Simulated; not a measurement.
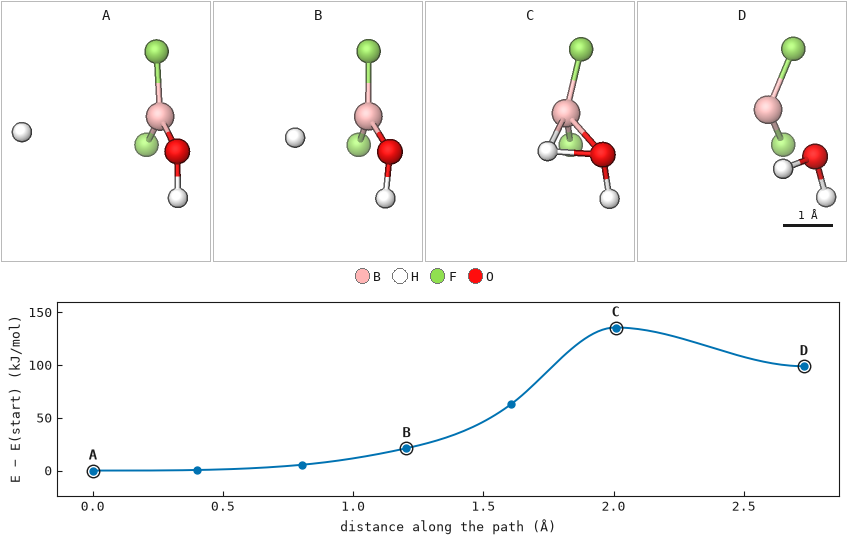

NEB run on BH$_{2}$OF$_{2}$ (multiplicity 2), made up at the start of BHOF₂ and H. Images are numbered from 0 (start) to 6 (end). Frames A to D are images 0, 3, 5, 6. The picture is a ball-and-stick view, seen at a tilt.

Theory: UKS B3LYP-D4/cc-pVDZ. Run with 5 movable images; climbing image; force threshold 0.03 eV/Å; iteration limit 60; starting path through a guess of the saddle point.

**Read off the barrier and say what moves.**

Breaking: B–O (1.35 → 1.84 Å). Forming: H–O (3.20 → 0.97 Å). Forward barrier 135.6 kJ/mol, backward barrier 36.7 kJ/mol, with image 5 at the top; the reaction energy is +98.9 kJ/mol. The band is converged. At the top, the vibrational analysis gives one imaginary mode (1178i cm⁻¹), as a transition state must have.

Limits of the set-up: the start holds two separate molecules, 3.0 Å apart at their closest, whose relative position is a soft coordinate.

Cost: 2.7 min on 2 threads of Arm Neoverse V1 (shared host), peak memory 0.15 GiB.
